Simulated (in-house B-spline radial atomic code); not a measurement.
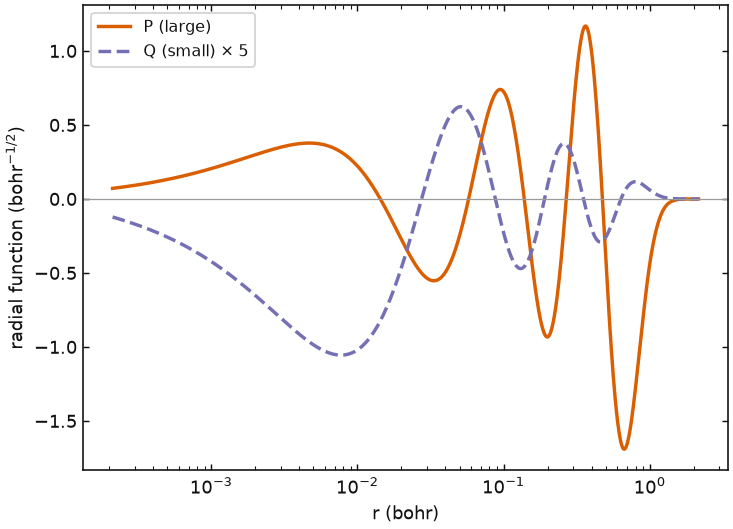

The Am⁷⁵⁺ ion in the configuration [Ar] 3d1 6s1 (open shells shared over both j by 2j + 1). Computed with an in-house B-spline radial code: Dirac-Hartree-Fock, average of configuration, Fermi nucleus, basis-set limit.

The plot shows the large and small radial components of one occupied spinor.

Question: Which spinor (n, l, j) is it?

Answer: It is 6s1/2. The spinor has κ = −1: the large component has l = 0 and 5 radial nodes (r = 0.0143, 0.0577, 0.139, 0.269 and 0.475 bohr), the small one has l = 1. The small component carries 0.25 % of the norm; ⟨r⟩ = 0.617 bohr and the eigenvalue is −2512 eV. The nodes of P give n − l − 1 and its extent picks the shell; Q has as many nodes as P for κ < 0 and one more for κ > 0.

Timing: the calculation behind this took 0.7 s of wall time on one thread (processor not recorded).
